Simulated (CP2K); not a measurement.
# How bonds meet in amorphous Al₂O₃

Amorphous Al₂O₃ at 3.04 g/cm³. The cell comes from a melt at 4000 K, run with the pair potential of Pedone and co-workers (2006) and cooled to 300 K at 800 K/ps. After that cell and atoms were relaxed with PBE in CP2K.

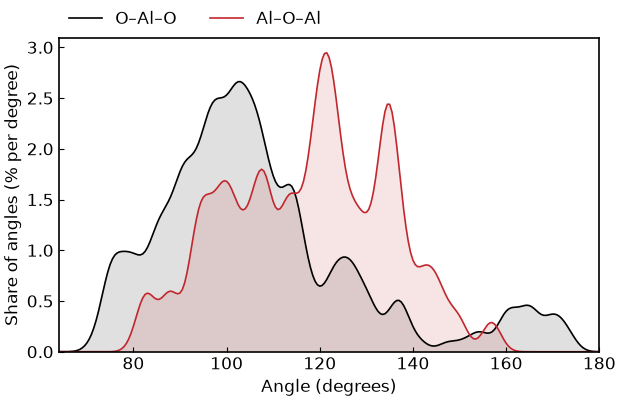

The O–Al–O angles average 107.4° with a standard deviation of 22.3°; 17 of the 30 Al atoms have four neighbours, 11 five and 2 six, counted to 2.6 Å. The Al–O–Al angles average 117.6° with a standard deviation of 17.1°. The curves are smoothed by 2°.

Unless a measurement is named, the values are calculated.

Measured cost: 19 min on 4 MPI ranks of Arm Neoverse V2, shared host (CP2K, relaxation, PBE, Al2O3, 75 atoms, k-mesh 1×1×1, basis DZVP-MOLOPT-SR-GTH).
